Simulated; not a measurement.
## Geometry relaxation of HCl

HCl, computed with RPBE/cc-pVDZ, RKS, dispersion D3(BJ)-ATM.

The atoms were displaced at random from an optimised geometry.

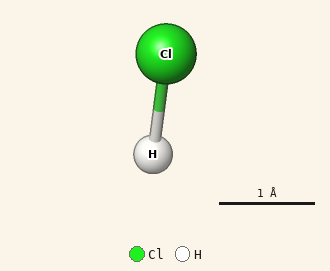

**Figure 1.** The structure as given in the input (ball-and-stick view, seen at an oblique angle). Bond lengths as drawn: Cl–H 1.29 Å.

**Input**
```yaml
crystal:
  periodic: [false, false, false]
  atoms:
    - symbol: Cl
      position_ang: [0.533013, -0.242739, 0.298724]
    - symbol: H
      position_ang: [-0.579120, 0.159101, -0.226664]
basis:
  gaussian:
    orbitals: cc-pVDZ
hamiltonian:
  xc: {name: RPBE}
  dispersion: d3bjatm
relax: {}
```

Run on 1 thread of Arm Neoverse V1, 24 GiB of memory available, shared host.

Launched with:
```bash
dft run in.yaml --threads 1 --pin off --max-ram 2610MiB --events-out events.jsonl --progress --plain --runs-dir runs
```

**The program's output**
```
The last accepted step is kept in runs//last_step.txt (removed where the run ends without a failure and the disk answers)
Functional definition: RPBE
  name "RPBE"
  parameter kappa = 0.804
  parameter beta = 0.06672455060314922
  exchange = rpbe_x(kappa = kappa, mu = beta*pi^2/3)
  correlation = pbe_c(beta = beta)
260 factors; integrals over basis functions are off by at most 2.0e-4 eV
mean field evaluation 1: about -12537.7224 eV, gradient 9.1e0 eV
mean field evaluation 2: about -12537.7359 eV, gradient 9.2e0 eV
mean field evaluation 4: about -12537.9498 eV, gradient 2.8e-1 eV
mean field evaluation 8: about -12537.9495 eV, gradient 1.5e-4 eV
mean field -12537.94945744 eV, -460.7611440335 hartree, gradient 1.3e-5 eV, S^2 0.000000; 0 other end points of the search recorded, 0 dependent functions left out
the calculation of the forces begins
reference -12537.94947351 eV, -460.7611446240 hartree; 9, 9 occupied and 14, 14 virtual orbitals, 260 factors
relax step   1: F+E_penalty+E_count = -12538.00956847 eV  Δ(F+E_penalty+E_count) = +0.000e0 eV  max|allowed force component| = 2.169e-1 eV/Å  Δτ_max = 0.0000 Å  (20 SCF iters, accepted)
these checks for a lower state are left out or cut short: starts, cluster_reference, orbital_swaps, neighbouring_geometries, increment
260 factors; integrals over basis functions are off by at most 2.0e-4 eV
mean field evaluation 16: about -12537.9503 eV, gradient 2.1e-5 eV
mean field -12537.95033166 eV, -460.7611761605 hartree, gradient 2.1e-5 eV, S^2 0.000000; 0 other end points of the search recorded, 0 dependent functions left out
the calculation of the forces begins
reference -12537.95034777 eV, -460.7611767526 hartree; 9, 9 occupied and 14, 14 virtual orbitals, 260 factors
relax step   2: F+E_penalty+E_count = -12538.01042883 eV  Δ(F+E_penalty+E_count) = -8.604e-4 eV  max|allowed force component| = 8.670e-2 eV/Å  Δτ_max = 0.0024 Å  (17 SCF iters, accepted)
these checks for a lower state are left out or cut short: starts, cluster_reference, orbital_swaps, neighbouring_geometries, increment
260 factors; integrals over basis functions are off by at most 2.0e-4 eV
mean field -12537.95050853 eV, -460.7611826605 hartree, gradient 7.2e-5 eV, S^2 0.000000; 0 other end points of the search recorded, 0 dependent functions left out
the calculation of the forces begins
reference -12537.95052467 eV, -460.7611832536 hartree; 9, 9 occupied and 14, 14 virtual orbitals, 260 factors
relax step   3: F+E_penalty+E_count = -12538.01059608 eV  Δ(F+E_penalty+E_count) = -1.672e-4 eV  max|allowed force component| = 6.241e-4 eV/Å  Δτ_max = 0.0017 Å  (16 SCF iters, accepted)
260 factors; integrals over basis functions are off by at most 2.0e-4 eV
mean field evaluation 32: about -12537.9505 eV, gradient 3.0e-3 eV
```

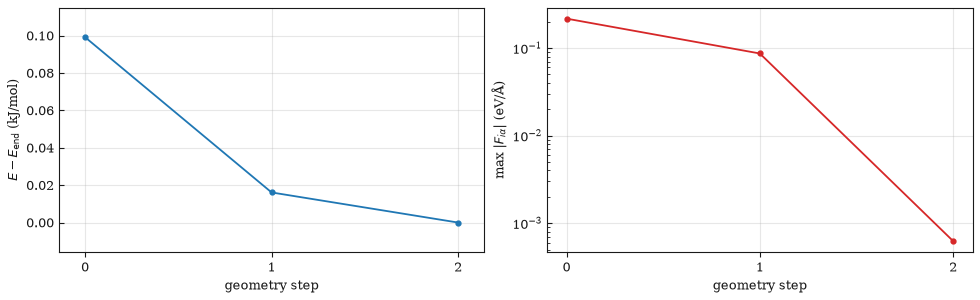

**Figure 2.** Progress of the relaxation, step by step (the first geometry is step 0 here and step 1 in the log). Over 2 geometry steps the energy falls by 0.10 kJ/mol. The largest force component goes from 0.22 to 0.00062 eV/Å. The largest moves after the best rigid fit, 0.004 Å, are those of Cl1 and H2. Largest moves by element: Cl 0.004 Å, H 0.004 Å. Among the contacts that change: Cl1–H2 1.294 → 1.302 Å. (Atoms are counted from 1 in the order of the input.)

```
mean field -12537.95050853 eV, -460.7611826605 hartree, gradient 7.2e-5 eV, S^2 0.000000; 1 other end points of the search recorded, 0 dependent functions left out
the calculation of the forces begins
reference -12537.95052467 eV, -460.7611832536 hartree; 9, 9 occupied and 14, 14 virtual orbitals, 260 factors
Total energy: -12538.01061222 eV, -460.7633914304 hartree
Atom 0 at     0.536550    -0.244017     0.300395 Å, force    -0.000624     0.000226    -0.000295 eV/Å
Atom 1 at    -0.582657     0.160379    -0.228335 Å, force     0.000624    -0.000226     0.000295 eV/Å
Dipole moment:    -0.235520     0.085099    -0.111263 e Å
```

**Trajectory as extended XYZ (Å, eV, eV/Å), 3 frames, from step=1 to step=3**
```
2
Properties=species:S:1:pos:R:3:forces:R:3 step=1 energy=-12538.00957
Cl    0.5330   -0.2427    0.2987    0.2169  -0.0784   0.1025
H    -0.5791    0.1591   -0.2267   -0.2169   0.0784  -0.1025
2
Properties=species:S:1:pos:R:3:forces:R:3 step=2 energy=-12538.01043
Cl    0.5351   -0.2435    0.2997    0.0867  -0.0313   0.0410
H    -0.5812    0.1599   -0.2277   -0.0867   0.0313  -0.0410
2
Properties=species:S:1:pos:R:3:forces:R:3 step=3 energy=-12538.01060
Cl    0.5365   -0.2440    0.3004   -0.0006   0.0002  -0.0003
H    -0.5827    0.1604   -0.2283    0.0006  -0.0002   0.0003
```

**Summary**

| quantity | value |
| --- | --- |
| outcome | converged |
| total energy | −460.763391 hartree |
| SCF energy | −460.761183 hartree |
| dispersion energy | −0.002208 hartree |
| basis functions | 23 |
| largest force | 0.001 eV/Å |
| SCF solution under orbital rotations | stable |
| dipole moment | 1.32 D |
| wall time | 1.1 s |
| peak memory | 0.088 GiB |
